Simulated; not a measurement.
# Band edges and screening of 1T-MI₂ layers

How do lattice constant, gap, band edges against the vacuum and out-of-plane screening change with the metal?

Set-up. Plane waves with PAW datasets (the program's set soft_2), PBE with D3(BJ) or D4 dispersion as listed, spin-polarised where a moment is listed. Cell and atoms are relaxed, then single points with 18 Å of vacuum and a dipole correction give the bands along the symmetry path and the vacuum levels; the slope of the dipole p over the fields up to 0.1 V/Å along the normal (atoms held, so electronic screening alone; stronger fields, where run, are left out of the fit) is quoted as p/(ε₀AE), the thickness of a perfect conductor with the same dipole.

What came out:

```tsv
layer	upper / lower face	dispersion	moment (μB a cell)	a (Å)	gap (eV)	ionisation energy (eV)	affinity (eV)	work function (eV)	vacuum step (eV)	outer atoms apart (Å)	equivalent conductor (Å)
1T-NiI2	I / I	D3	2.0	3.91	0.29	5.11	4.82	-	0.00	3.03	5.37
1T-FeI2	I / I	D3	4.0	3.96	none	-	-	4.87	0.00	3.26	5.46
1T-MnI2	I / I	D3	5.0	4.08	1.01	5.31	4.29	-	0.00	3.33	5.41
1T-MgI2	I / I	D3	-	4.13	3.64	6.34	2.70	-	0.00	3.36	5.23
1T-GeI2	I / I	D4	-	4.21	2.15	5.77	3.63	-	0.00	3.52	5.70
1T-HgI2	I / I	D3	-	4.29	1.36	6.06	4.70	-	0.00	3.52	5.64
1T-CaI2	I / I	D3	-	4.44	3.79	6.64	2.85	-	0.00	3.58	5.17
1T-SnI2	I / I	D3	-	4.47	2.08	5.83	3.75	-	0.00	3.76	5.77
1T-SrI2	I / I	D3	-	4.72	4.21	6.85	2.64	-	0.00	3.66	5.06
```

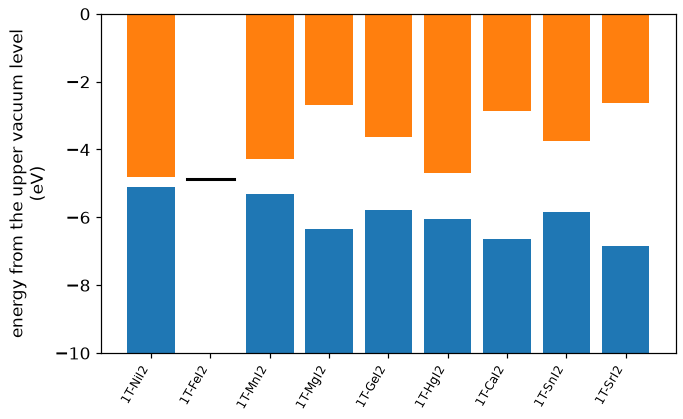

Valence bands (blue), conduction bands (orange) and Fermi levels of gapless layers (black) against the vacuum level above the layer.

**Answer.** The rows are sorted by lattice constant, from 3.91 Å (1T-NiI2) to 4.72 Å (1T-SrI2). 8 of the 9 layers have a gap over 0.05 eV, from 0.29 eV (1T-NiI2) to 4.21 eV (1T-SrI2). The equivalent conductor thickness less the distance between the outer atoms runs from +1.4 to +2.3 Å. Among these the gap rises loosely with the lattice constant (correlation 0.72). The ionisation energy rises loosely with it (correlation 0.81). Ionisation energies run from 5.11 eV (1T-NiI2) to 6.85 eV (1T-SrI2). 1T-NiI2, 1T-FeI2 and 1T-MnI2 keep a moment.

**Limits.** PBE gaps usually lie under quasiparticle gaps, and spin-orbit coupling and excitons are left out. The layers are built from prototypes, and no phonons were run to test their stability; OH-capped layers and open-shell layers run without spin are not listed. In the rows with elements from Sb on, spin-orbit coupling can change gaps by tenths of an eV. D3 and D4 rows are mixed, which blurs small differences in the lattice constant. Spin-polarised layers come from one ferromagnetic start in the smallest cell, without a Hubbard term, so a missing gap can be the functional's fault. The table is a selection: not every member that was run is listed.

Measured cost of this study's runs, whether or not they are used above (3 atoms, cutoff 420 eV), on shared hosts:

| run | level | formula | k-mesh | hardware | runs | wall time |
| --- | --- | --- | --- | --- | --- | --- |
| cell relaxation | PBE-D3(BJ), spin-polarised | NiI2 | 12×12×1 | 2 threads of Intel Xeon Platinum 8259CL at 2.50GHz (Skylake/Cascade Lake) | 1 | 2.8 min |
| SCF, bands and DOS | PBE-D3(BJ), spin-polarised | NiI2 | 12×12×1 | 2 threads of Intel Xeon Platinum 8259CL at 2.50GHz (Skylake/Cascade Lake) | 1 | 43 s |
| SCF and bands | PBE-D3(BJ), spin-polarised | NiI2 | 12×12×1 | 2 threads of Intel Xeon Platinum 8259CL at 2.50GHz (Skylake/Cascade Lake) | 2 | 42 s each |
| cell relaxation | PBE-D3(BJ), spin-polarised | FeI2 | 12×12×1 | 4 threads of Intel Xeon Platinum 8488C (Sapphire Rapids) | 1 | 2 min |
| SCF, bands and DOS | PBE-D3(BJ), spin-polarised | FeI2 | 18×18×1 | 4 threads of Intel Xeon Platinum 8488C (Sapphire Rapids) | 1 | 23 s |
| SCF and bands | PBE-D3(BJ), spin-polarised | FeI2 | 18×18×1 | 4 threads of Intel Xeon Platinum 8488C (Sapphire Rapids) | 2 | 23 s each |
| cell relaxation | PBE-D3(BJ), spin-polarised | MnI2 | 12×12×1 | 2 threads of Intel Xeon Platinum 8488C (Sapphire Rapids) | 1 | 2.2 min |
| SCF, bands and DOS | PBE-D3(BJ), spin-polarised | MnI2 | 12×12×1 | 2 threads of Intel Xeon Platinum 8488C (Sapphire Rapids) | 1 | 32 s |
| SCF and bands | PBE-D3(BJ), spin-polarised | MnI2 | 12×12×1 | 2 threads of Intel Xeon Platinum 8488C (Sapphire Rapids) | 2 | 34 to 35 s each |
| cell relaxation | PBE-D3(BJ) | MgI2; SrI2 | 12×12×1 | 2 threads of Arm Neoverse V2 | 2 | 53 to 56 s each |
| SCF, bands and DOS | PBE-D3(BJ) | MgI2; SrI2 | 12×12×1 | 2 threads of Arm Neoverse V2 | 2 | 17 to 20 s each |
| SCF and bands | PBE-D3(BJ) | MgI2; SrI2 | 12×12×1 | 2 threads of Arm Neoverse V2 | 4 | 16 to 19 s each |
| cell relaxation | PBE-D4 | GeI2 | 12×12×1 | 4 threads of Intel Xeon at 2.70GHz | 1 | 82 s |
| SCF, bands and DOS | PBE-D4 | GeI2 | 12×12×1 | 4 threads of Intel Xeon at 2.70GHz | 2 | 21 to 24 s each |
| SCF and bands | PBE-D4 | GeI2 | 12×12×1 | 4 threads of Intel Xeon at 2.70GHz | 3 | 14 to 18 s each |
| SCF and bands | PBE, spin-orbit | GeI2 | 12×12×1 | 4 threads of Intel Xeon at 2.70GHz | 2 | 79 to 99 s each |
| cell relaxation | PBE-D3(BJ) | HgI2 | 12×12×1 | 2 threads of AMD EPYC 9R45 (Zen 5) | 1 | 33 s |
| SCF, bands and DOS | PBE-D3(BJ) | HgI2 | 18×18×1 | 2 threads of AMD EPYC 9R45 (Zen 5) | 1 | 9.9 s |
| SCF and bands | PBE-D3(BJ) | HgI2 | 18×18×1 | 2 threads of AMD EPYC 9R45 (Zen 5) | 2 | 9.4 s each |
| cell relaxation | PBE-D3(BJ) | CaI2 | 12×12×1 | 2 threads of Intel Xeon Platinum 8488C (Sapphire Rapids) | 1 | 55 s |
| SCF, bands and DOS | PBE-D3(BJ) | CaI2 | 12×12×1 | 2 threads of Intel Xeon Platinum 8488C (Sapphire Rapids) | 1 | 21 s |
| SCF and bands | PBE-D3(BJ) | CaI2 | 12×12×1 | 2 threads of Intel Xeon Platinum 8488C (Sapphire Rapids) | 2 | 14 to 16 s each |
| cell relaxation | PBE-D3(BJ) | SnI2 | 12×12×1 | 2 threads of Arm Neoverse V1 | 1 | 2 min |
| SCF, bands and DOS | PBE-D3(BJ) | SnI2 | 12×12×1 | 2 threads of Arm Neoverse V1 | 1 | 24 s |
| SCF and bands | PBE-D3(BJ) | SnI2 | 12×12×1 | 2 threads of Arm Neoverse V1 | 2 | 24 s each |

[Logs are printed without paths, hosts, clocks, repeated set-up lines and the standing remarks that a program may print on its own settings, such as how far it seeks lower states.]
